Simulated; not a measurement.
# Mg on Zr(0001): change of the work function, part 2 of 6

Aim: the work function of Zr(0001) at several coverages of Mg (fcc site), and the dipole that each adsorbate carries.

Plane-wave DFT, PBEsol, built-in PAW.

So far, work function, upper face (eV): step 2 (the clean slab) 4.24.

## Step 3: Adsorbate added, k-mesh 4×4×1, coverage 0.111 ML

System of this step: Mg/Zr(0001). The cell holds 37 atoms: 36 Zr and 1 Mg. Its edges and angles: a = 9.690 Å, b = 9.690 Å, c = 28.311 Å, α = 90.0°, β = 90.0°, γ = 60.0°. Vacuum lies along c.

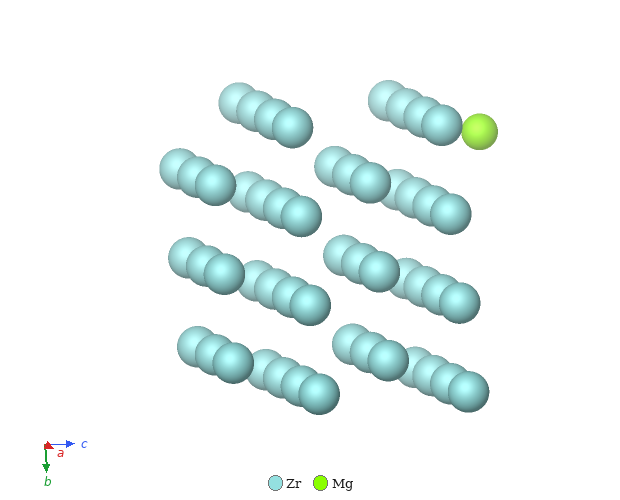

The cell of this step (zirconium light teal, magnesium green). Some periodic images of atoms are drawn too.

The clean slab as it ended is repeated in the plane and the adsorbate is set on one face; the cell's size fixes the coverage, and the k-mesh shrinks with it to keep the sampling density about even. Adsorbate and upper layers relax, since the dipole depends on the height.

Contents of input.yaml:

```yaml
crystal:
  lattice:
    - [9.69, 0.0, 0.0]
    - [4.845, 8.3917861626, 0.0]
    - [0.0, 0.0, 28.3107471241]
  atoms:
    - { symbol: Zr, position: [0.2222222222, 0.2222222222, 0.3179004765] }
    - { symbol: Zr, position: [0.0, 0.0, 0.4087739172] }
    - { symbol: Zr, position: [0.2222222222, 0.2222222222, 0.5008387363] }
    - { symbol: Zr, position: [0.0, 0.0, 0.5851626205] }
    - { symbol: Zr, position: [0.2222222222, 0.5555555556, 0.3179004765] }
    - { symbol: Zr, position: [0.0, 0.3333333333, 0.4087739172] }
    - { symbol: Zr, position: [0.2222222222, 0.5555555556, 0.5008387363] }
    - { symbol: Zr, position: [0.0, 0.3333333333, 0.5851626205] }
    - { symbol: Zr, position: [0.2222222222, 0.8888888889, 0.3179004765] }
    - { symbol: Zr, position: [0.0, 0.6666666667, 0.4087739172] }
    - { symbol: Zr, position: [0.2222222222, 0.8888888889, 0.5008387363] }
    - { symbol: Zr, position: [0.0, 0.6666666667, 0.5851626205] }
    - { symbol: Zr, position: [0.5555555556, 0.2222222222, 0.3179004765] }
    - { symbol: Zr, position: [0.3333333333, 0.0, 0.4087739172] }
    - { symbol: Zr, position: [0.5555555556, 0.2222222222, 0.5008387363] }
    - { symbol: Zr, position: [0.3333333333, 0.0, 0.5851626205] }
    - { symbol: Zr, position: [0.5555555556, 0.5555555556, 0.3179004765] }
    - { symbol: Zr, position: [0.3333333333, 0.3333333333, 0.4087739172] }
    - { symbol: Zr, position: [0.5555555556, 0.5555555556, 0.5008387363] }
    - { symbol: Zr, position: [0.3333333333, 0.3333333333, 0.5851626205] }
    - { symbol: Zr, position: [0.5555555556, 0.8888888889, 0.3179004765] }
    - { symbol: Zr, position: [0.3333333333, 0.6666666667, 0.4087739172] }
    - { symbol: Zr, position: [0.5555555556, 0.8888888889, 0.5008387363] }
    - { symbol: Zr, position: [0.3333333333, 0.6666666667, 0.5851626205] }
    - { symbol: Zr, position: [0.8888888889, 0.2222222222, 0.3179004765] }
    - { symbol: Zr, position: [0.6666666667, 0.0, 0.4087739172] }
    - { symbol: Zr, position: [0.8888888889, 0.2222222222, 0.5008387363] }
    - { symbol: Zr, position: [0.6666666667, 0.0, 0.5851626205] }
    - { symbol: Zr, position: [0.8888888889, 0.5555555556, 0.3179004765] }
    - { symbol: Zr, position: [0.6666666667, 0.3333333333, 0.4087739172] }
    - { symbol: Zr, position: [0.8888888889, 0.5555555556, 0.5008387363] }
    - { symbol: Zr, position: [0.6666666667, 0.3333333333, 0.5851626205] }
    - { symbol: Zr, position: [0.8888888889, 0.8888888889, 0.3179004765] }
    - { symbol: Zr, position: [0.6666666667, 0.6666666667, 0.4087739172] }
    - { symbol: Zr, position: [0.8888888889, 0.8888888889, 0.5008387363] }
    - { symbol: Zr, position: [0.6666666667, 0.6666666667, 0.5851626205] }
    - { symbol: Mg, position: [0.1111111111, 0.1111111111, 0.6820995235] }
kpoints:
  mp_grid: { grid: [4, 4, 1] }
hamiltonian:
  xc: pbesol
scf:
  occupations: { method: fermi_dirac, width: 0.1 }
  convergence: { dr2_threshold: 1.0e-08 }
efield:
  axis: 3
  dipole_correction: true
  ramp_position: 0.97
  ramp_width: 0.06
relax:
  f_tol: 0.02
  max_steps: 60
  constraints:
    - { sites: [0, 1, 4, 5, 8, 9, 12, 13, 16, 17, 20, 21, 24, 25, 28, 29, 32, 33] }
output:
  bader: true
  write_potential: true
  write_density: true
  volumetric_format: npy
```

The run is started by

```bash
dft run input.yaml --threads 4 --pin off --max-ram 12288MiB --backend cpu --events-out ev --progress --plain --runs-dir out
```

Numbers of over 12 decimals in the logs are rounded to 6 here.

Log:

```text
[...]
Crystal: 37 atoms, lattice volume = 2302.128 Å³
Basis set: ecut = 420 eV, 44903 PW (Γ), exchange–correlation on 144×144×384 points (8 copies of the dense FFT grid, shifted against one another)
Bands: 266, of which v1, the nominal top of the filled ones, is band 221 counted from 1 (220 counted from 0)
Symmetry: 6 space group operations
[...]
k-points: 4 of 16 (time reversal used)
[...]
SCF iter   1: F=—  HF=-150525.290426 eV  |F-HF|=—  |Δ(HF+E_count)|=         —  Δρ=5.02e-3  dr2=7.15e0  ethr=1.77e-3  p=0.227 e·Å  D=1.78e-2 V/Å  ΔV_dip=-0.51 eV  dr2_dipole=3.27e-2  V_vac-E_F(+/−)=3.74/4.25 eV  ⟨swp⟩=10.2  Hψ=5271  notcnv=0
[...]
SCF iter  10: F=-150525.080308 eV  HF=-150525.080308 eV  |F-HF|=5.68e-9  |Δ(HF+E_count)|=   5.28e-8  Δρ=3.39e-7  dr2=9.73e-9  ethr=2.26e-12  p=0.287 e·Å  D=2.26e-2 V/Å  ΔV_dip=-0.64 eV  dr2_dipole=2.40e-10  V_vac-E_F(+/−)=3.62/4.26 eV  ⟨swp⟩=13.0  Hψ=9214  notcnv=0
SCF 1 converged in 10 iterations: F = -150525.080308 eV  dr2 = 9.73e-9
[...]
relax step   1: F+E_penalty+E_count = -150525.08030846 eV  Δ(F+E_penalty+E_count) = +0.000e0 eV  max|allowed force component| = 7.408e-1 eV/Å  Δτ_max = 0.0000 Å  (10 SCF iters, accepted)
[...]
SCF iter  10: F=-150525.196880 eV  HF=-150525.196880 eV  |F-HF|=8.15e-10  |Δ(HF+E_count)|=   1.34e-8  Δρ=1.66e-7  dr2=1.77e-9  ethr=2.26e-12  p=0.269 e·Å  D=2.11e-2 V/Å  ΔV_dip=-0.60 eV  dr2_dipole=3.12e-11  V_vac-E_F(+/−)=3.67/4.26 eV  ⟨swp⟩=10.0  Hψ=6667  notcnv=0
SCF 2 converged in 10 iterations: F = -150525.196880 eV  dr2 = 1.77e-9
relax step   2: F+E_penalty+E_count = -150525.19688023 eV  Δ(F+E_penalty+E_count) = -1.166e-1 eV  max|allowed force component| = 5.293e-1 eV/Å  Δτ_max = 0.1556 Å  (10 SCF iters, accepted)
SCF iter   1: F=—  HF=-150525.272599 eV  |F-HF|=—  |Δ(HF+E_count)|=         —  Δρ=1.23e-3  dr2=5.54e-1  ethr=1.20e-3  p=0.269 e·Å  D=2.11e-2 V/Å  ΔV_dip=-0.60 eV  dr2_dipole=1.43e-1  V_vac-E_F(+/−)=3.67/4.27 eV  ⟨swp⟩=4.5  Hψ=2044  notcnv=0
[...]
SCF iter   9: F=-150525.256254 eV  HF=-150525.256254 eV  |F-HF|=5.30e-9  |Δ(HF+E_count)|=   6.72e-8  Δρ=2.43e-7  dr2=4.39e-9  ethr=2.26e-12  p=0.241 e·Å  D=1.89e-2 V/Å  ΔV_dip=-0.54 eV  dr2_dipole=1.01e-9  V_vac-E_F(+/−)=3.73/4.27 eV  ⟨swp⟩=12.5  Hψ=8099  notcnv=0
SCF 3 converged in 9 iterations: F = -150525.256254 eV  dr2 = 4.39e-9
relax step   3: F+E_penalty+E_count = -150525.25625366 eV  Δ(F+E_penalty+E_count) = -5.937e-2 eV  max|allowed force component| = 1.040e-1 eV/Å  Δτ_max = 0.1966 Å  (9 SCF iters, accepted)
[...]
relax step   4: F+E_penalty+E_count = -150525.26044589 eV  Δ(F+E_penalty+E_count) = -4.192e-3 eV  max|allowed force component| = 2.371e-2 eV/Å  Δτ_max = 0.0271 Å  (8 SCF iters, accepted)
SCF iter   1: F=—  HF=-150525.262442 eV  |F-HF|=—  |Δ(HF+E_count)|=         —  Δρ=3.56e-4  dr2=2.61e-2  ethr=8.87e-5  p=0.247 e·Å  D=1.94e-2 V/Å  ΔV_dip=-0.55 eV  dr2_dipole=1.91e-3  V_vac-E_F(+/−)=3.72/4.27 eV  ⟨swp⟩=2.0  Hψ=1475  notcnv=0
[...]
SCF iter   8: F=-150525.261114 eV  HF=-150525.261114 eV  |F-HF|=5.33e-9  |Δ(HF+E_count)|=   1.39e-8  Δρ=1.59e-7  dr2=1.67e-9  ethr=2.26e-12  p=0.246 e·Å  D=1.94e-2 V/Å  ΔV_dip=-0.55 eV  dr2_dipole=5.65e-12  V_vac-E_F(+/−)=3.72/4.27 eV  ⟨swp⟩=10.8  Hψ=7663  notcnv=0
SCF 5 converged in 8 iterations: F = -150525.261114 eV  dr2 = 1.67e-9
relax step   5: F+E_penalty+E_count = -150525.26111423 eV  Δ(F+E_penalty+E_count) = -6.683e-4 eV  max|allowed force component| = 1.760e-2 eV/Å  Δτ_max = 0.0089 Å  (8 SCF iters, accepted)
NSCF: frozen V_eff on 4 k-points
[...]
SCF converged after 8 iterations
Free energy (F): -150525.261114 eV
[...]
Internal energy: -150523.310014 eV  (E = F + TS)
E sigma→0 (E₀):  -150524.285564 eV
Entropy (-TS):   -1.951100 eV (-52.732 meV/atom)
Fermi energy:    2.689246 eV
Dipole field:    D = 0.019370 V/Å  (p = 0.246430 e·Å, saw-weighted, corrected)
Work function:   Φ+ = 3.7171 eV   Φ− = 4.2654 eV
[...]
--- Forces (eV/Å), atoms counted from 1 ---
  atom   1  Zr    -0.01595451    -0.00921134     0.60693497
  atom   2  Zr    -0.00337215    -0.00194691    -0.66937692
  atom   3  Zr    -0.01523921    -0.00879836     0.00719700
  atom   4  Zr     0.00497377     0.00287161    -0.00644175
  atom   5  Zr    -0.01707914     0.00986065     0.64985618
  atom   6  Zr    -0.00000000     0.00389383    -0.66937692
  atom   7  Zr     0.00099603    -0.00057506     0.00163702
  atom   8  Zr     0.00000000    -0.00574321    -0.00644175
  atom   9  Zr     0.00000000     0.01842269     0.60693497
  atom  10  Zr     0.06457573    -0.03728281    -0.62241737
  atom  11  Zr     0.00000000     0.01759672     0.00719700
  atom  12  Zr    -0.00103912     0.00059994     0.00538070
  atom  13  Zr     0.00000000    -0.01972129     0.64985618
  atom  14  Zr     0.00337215    -0.00194691    -0.66937692
  atom  15  Zr    -0.00000000     0.00115012     0.00163702
  atom  16  Zr    -0.00497377     0.00287161    -0.00644175
  atom  17  Zr     0.01707914     0.00986065     0.64985618
  atom  18  Zr     0.03053617     0.01763006    -0.58238234
  atom  19  Zr    -0.00099603    -0.00057506     0.00163702
  atom  20  Zr     0.00558176     0.00322263    -0.00134586
  atom  21  Zr    -0.00818665     0.00472657     0.62035554
  atom  22  Zr     0.00000000    -0.03526013    -0.58238234
  atom  23  Zr    -0.00255317     0.00147407    -0.00582786
  atom  24  Zr    -0.00000000    -0.00644526    -0.00134586
  atom  25  Zr     0.01595451    -0.00921134     0.60693497
  atom  26  Zr     0.00000000     0.07456563    -0.62241737
  atom  27  Zr     0.01523921    -0.00879836     0.00719700
  atom  28  Zr     0.00000000    -0.00119987     0.00538070
  atom  29  Zr    -0.00000000    -0.00945313     0.62035554
  atom  30  Zr    -0.03053617     0.01763006    -0.58238234
  atom  31  Zr    -0.00000000    -0.00294815    -0.00582786
  atom  32  Zr    -0.00558176     0.00322263    -0.00134586
  atom  33  Zr     0.00818665     0.00472657     0.62035554
  atom  34  Zr    -0.06457573    -0.03728281    -0.62241737
  atom  35  Zr     0.00255317     0.00147407    -0.00582786
  atom  36  Zr     0.00103912     0.00059994     0.00538070
  atom  37  Mg     0.00000000    -0.00000000    -0.01070104
  max |Σ_I F_I| component: 6.89e-6 eV/Å
--- Band table (eV) ---
  k-point 0: bands = [... 217 lower, 2.7526, 2.7720, 2.7720, 2.7843, 2.8204, 2.8204, 2.8212, 2.8216, ... 41 higher]
  k-point 1: bands = [... 217 lower, 2.5897, 2.5986, 2.6430, 2.6557, 2.6799, 2.7533, 2.8389, 2.8403, ... 41 higher]
  k-point 2: bands = [... 217 lower, 2.5592, 2.5720, 2.6482, 2.6823, 2.7050, 2.7148, 2.7254, 2.7731, ... 41 higher]
  k-point 3: bands = [... 217 lower, 2.5350, 2.6000, 2.6255, 2.6461, 2.6710, 2.7121, 2.7145, 2.7497, ... 41 higher]
--- Relaxed structure (5 steps of the walk, 5 accepted, 0 SCFs on fresh bases) ---
  F+E_penalty+E_count = -150525.26111423 eV   max|allowed force component| = 1.760e-2 eV/Å
  atoms:
    - { symbol: Zr, position: [0.222222, 0.222222, 0.3179004765] }
    - { symbol: Zr, position: [1.1111101403313757e-11, 1.1111101403313758e-11, 0.408774] }
    - { symbol: Zr, position: [0.223326, 0.223326, 0.499490] }
    - { symbol: Zr, position: [9.299822636402372e-5, 9.299822636402363e-5, 0.583532] }
    - { symbol: Zr, position: [0.222222, 0.555556, 0.3179004765] }
    - { symbol: Zr, position: [1.1111084274872951e-11, 0.333333, 0.408774] }
    - { symbol: Zr, position: [0.221488, 0.555923, 0.502305] }
    - { symbol: Zr, position: [9.299822636404942e-5, 0.333147, 0.583532] }
    - { symbol: Zr, position: [0.222222, 0.888889, 0.3179004765] }
    - { symbol: Zr, position: [-2.2222279572048365e-11, 0.666667, 0.408774] }
    - { symbol: Zr, position: [0.223326, 0.886681, 0.499490] }
    - { symbol: Zr, position: [-0.00221883, 0.667776, 0.586643] }
    - { symbol: Zr, position: [0.555556, 0.222222, 0.3179004765] }
    - { symbol: Zr, position: [0.333333, 1.1111101403313758e-11, 0.408774] }
    - { symbol: Zr, position: [0.555923, 0.221488, 0.502305] }
    - { symbol: Zr, position: [0.333147, 9.299822636402363e-5, 0.583532] }
    - { symbol: Zr, position: [0.555556, 0.555556, 0.3179004765] }
    - { symbol: Zr, position: [0.333333, 0.333333, 0.408774] }
    - { symbol: Zr, position: [0.555923, 0.555923, 0.502305] }
    - { symbol: Zr, position: [0.330979, 0.330979, 0.587278] }
    - { symbol: Zr, position: [0.555556, 0.888889, 0.3179004765] }
    - { symbol: Zr, position: [0.333333, 0.666667, 0.408774] }
    - { symbol: Zr, position: [0.559846, 0.886744, 0.499596] }
    - { symbol: Zr, position: [0.330979, 0.671375, 0.587278] }
    - { symbol: Zr, position: [0.888889, 0.222222, 0.3179004765] }
    - { symbol: Zr, position: [0.666667, -2.2222234688031943e-11, 0.408774] }
    - { symbol: Zr, position: [0.886681, 0.223326, 0.499490] }
    - { symbol: Zr, position: [0.667776, -0.00221883, 0.586643] }
    - { symbol: Zr, position: [0.888889, 0.555556, 0.3179004765] }
    - { symbol: Zr, position: [0.666667, 0.333333, 0.408774] }
    - { symbol: Zr, position: [0.886744, 0.559846, 0.499596] }
    - { symbol: Zr, position: [0.671375, 0.330979, 0.587278] }
    - { symbol: Zr, position: [0.888889, 0.888889, 0.3179004765] }
    - { symbol: Zr, position: [0.666667, 0.666667, 0.408774] }
    - { symbol: Zr, position: [0.886744, 0.886744, 0.499596] }
    - { symbol: Zr, position: [0.667776, 0.667776, 0.586643] }
    - { symbol: Mg, position: [0.111111, 0.111111, 0.669577] }
--- Bader charges: 37 sites ---
  site symbol  charge [e]  shift [e]
     0     Zr     -0.0589     0.0000
     1     Zr      0.0691     0.0000
     2     Zr      0.0723     0.0000
     3     Zr     -0.1852     0.0001
     4     Zr     -0.0587     0.0000
     5     Zr      0.0691     0.0000
     6     Zr      0.1334     0.0000
     7     Zr     -0.1852     0.0001
     8     Zr     -0.0589     0.0000
     9     Zr      0.0602     0.0000
    10     Zr      0.0723     0.0000
    11     Zr     -0.1173     0.0000
    12     Zr     -0.0587     0.0000
    13     Zr      0.0691     0.0000
    14     Zr      0.1334     0.0000
    15     Zr     -0.1852     0.0001
    16     Zr     -0.0587     0.0000
    17     Zr      0.0423     0.0000
    18     Zr      0.1334     0.0000
    19     Zr     -0.0855     0.0000
    20     Zr     -0.0598     0.0000
    21     Zr      0.0423     0.0000
    22     Zr      0.0858     0.0000
    23     Zr     -0.0855     0.0000
    24     Zr     -0.0589     0.0000
    25     Zr      0.0602     0.0000
    26     Zr      0.0723     0.0000
    27     Zr     -0.1173     0.0000
    28     Zr     -0.0598     0.0000
    29     Zr      0.0423     0.0000
    30     Zr      0.0858     0.0000
    31     Zr     -0.0855     0.0000
    32     Zr     -0.0598     0.0000
    33     Zr      0.0602     0.0000
    34     Zr      0.0858     0.0000
    35     Zr     -0.1173     0.0000
    36     Mg      0.3071     0.0002
  estimated error of the sums over rays = 5.5e-4 e
```

Wall time 10 min (4 threads of Arm Neoverse V2, shared host); peak memory 9.8 GiB.

The steps of the relaxation:

| step | energy less that of the first step (eV) | largest force component (eV/Å) |
| --- | --- | --- |
| 1 | 0.0000 | 0.7408 |
| 2 | -0.1166 | 0.5293 |
| 3 | -0.1759 | 0.1040 |
| 4 | -0.1801 | 0.0237 |
| 5 | -0.1808 | 0.0176 |

Forces are held to the 6 operations that the run works with; a distortion that breaks them can't arise in this run.

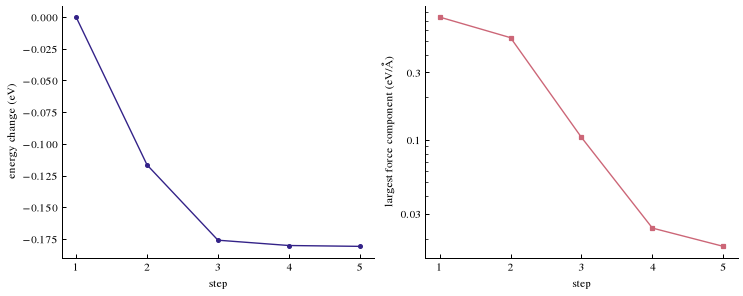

Energy and largest force along the relaxation.

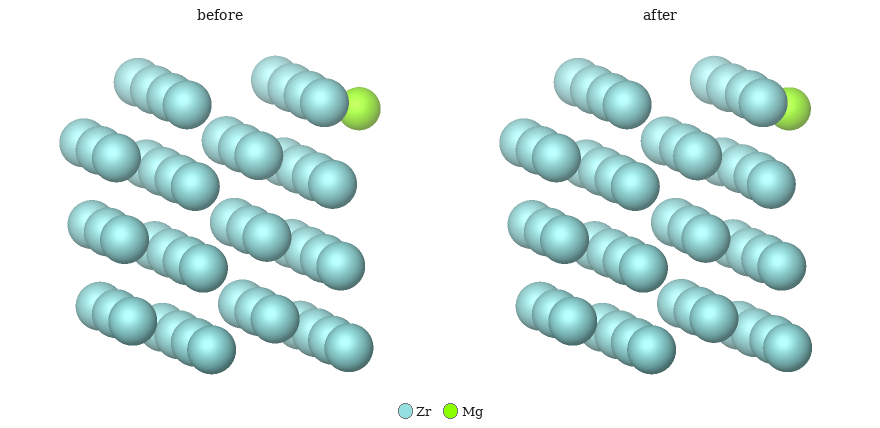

The structure before and after the relaxation, drawn at the same scale.

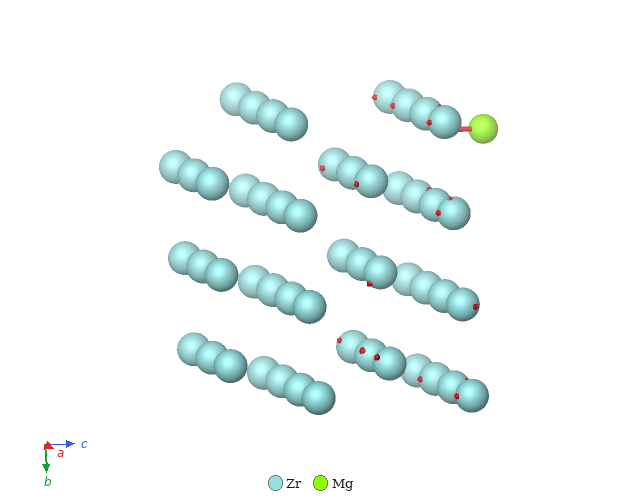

Displacements in the relaxation, exaggerated; the longest in the cell stands for 0.35 Å. Some periodic images of atoms are drawn too.

The atoms that moved most (Å):

| atom | dx | dy | dz | length |
| --- | --- | --- | --- | --- |
| Mg37 | 0.000 | 0.000 | -0.355 | 0.355 |
| Zr20 | -0.034 | -0.020 | 0.060 | 0.072 |
| Zr24 | 0.000 | 0.040 | 0.060 | 0.072 |
| Zr32 | 0.034 | -0.020 | 0.060 | 0.072 |
| Zr31 | 0.000 | 0.036 | -0.035 | 0.050 |
| Zr35 | -0.031 | -0.018 | -0.035 | 0.050 |
| Zr23 | 0.031 | -0.018 | -0.035 | 0.050 |
| Zr8 | 0.000 | -0.002 | -0.046 | 0.046 |

The relaxed structure:

```xyz
37
Lattice="9.6900 0.0000 0.0000 4.8450 8.3918 0.0000 0.0000 0.0000 28.3107" Properties=species:S:1:pos:R:3
Zr    3.2300    1.8648    9.0000
Zr    0.0000    0.0000   11.5727
Zr    3.2460    1.8741   14.1409
Zr    0.0014    0.0008   16.5202
Zr    4.8450    4.6621    9.0000
Zr    1.6150    2.7973   11.5727
Zr    4.8397    4.6652   14.2206
Zr    1.6150    2.7957   16.5202
Zr    6.4600    7.4594    9.0000
Zr    3.2300    5.5945   11.5727
Zr    6.4600    7.4408   14.1409
Zr    3.2139    5.6038   16.6083
Zr    6.4600    1.8648    9.0000
Zr    3.2300    0.0000   11.5727
Zr    6.4600    1.8587   14.2206
Zr    3.2286    0.0008   16.5202
Zr    8.0750    4.6621    9.0000
Zr    4.8450    2.7973   11.5727
Zr    8.0803    4.6652   14.2206
Zr    4.8108    2.7775   16.6263
Zr    9.6900    7.4594    9.0000
Zr    6.4600    5.5945   11.5727
Zr    9.7212    7.4414   14.1439
Zr    6.4600    5.6340   16.6263
Zr    9.6900    1.8648    9.0000
Zr    6.4600    0.0000   11.5727
Zr    9.6740    1.8741   14.1409
Zr    6.4600   -0.0186   16.6083
Zr   11.3050    4.6621    9.0000
Zr    8.0750    2.7973   11.5727
Zr   11.3050    4.6981   14.1439
Zr    8.1092    2.7775   16.6263
Zr   12.9200    7.4594    9.0000
Zr    9.6900    5.5945   11.5727
Zr   12.8888    7.4414   14.1439
Zr    9.7061    5.6038   16.6083
Mg    1.6150    0.9324   18.9562
```

Numbers from this step:

```yaml
energy_at_zero_smearing: -150524.2856 eV
work_function_upper_face: 3.717 eV
work_function_lower_face: 4.265 eV
dipole_along_the_normal: 0.2464 e·Å
step_between_the_vacuum_levels: -0.5484 eV
```

Running mean over 2.573 Å of the planar mean; the ramp of the sawtooth is left out. Electron's electrostatic potential energy less the Fermi level against z:

| z (Å) | electron's electrostatic potential energy less the Fermi level (eV) |
| --- | --- |
| 4 | 4.26 |
| 5 | 4.24 |
| 6 | 4.01 |
| 7 | 2.22 |
| 8 | -5.04 |
| 9 | -8.36 |
| 10 | -8.22 |
| 11 | -8.17 |
| 12 | -8.19 |
| 13 | -8.09 |
| 14 | -8.25 |
| 15 | -9.17 |
| 16 | -8.94 |
| 17 | -7.90 |
| 18 | -2.19 |
| 19 | 2.41 |
| 20 | 3.16 |
| 21 | 3.62 |
| 22 | 3.71 |
| 23 | 3.72 |
| 24 | 3.72 |
| 25 | 3.72 |

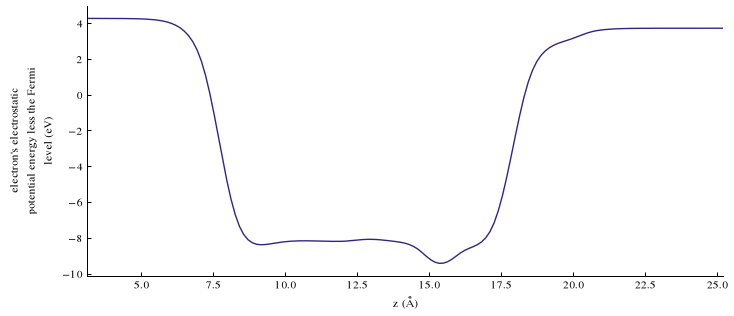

Electron's electrostatic potential energy less the Fermi level against z.

The relaxation took 5 steps and lowered the energy by 0.18 eV; the largest force on the free atoms ends at 0.018 eV/Å.

The covered face has 3.72 eV, -0.52 eV against the clean one; the bare back face has moved by +0.00 eV, a measure of how thin the slab is.

(Part 2 of 6 ends here.)

[Logs are printed without paths, hosts, clocks, repeated set-up lines and the standing remarks that a program may print on its own settings, such as how far it seeks lower states.]

[Hosts, paths, dates, database ids (printed as entryN), source tags and the programs' standing remarks are cut or masked in the printed files.]

[Maps of the electrostatic potential energy from the program leave out the sawtooth potential of an applied field or a dipole correction, so their vacuum need not be flat; planar profiles and work functions include it.]
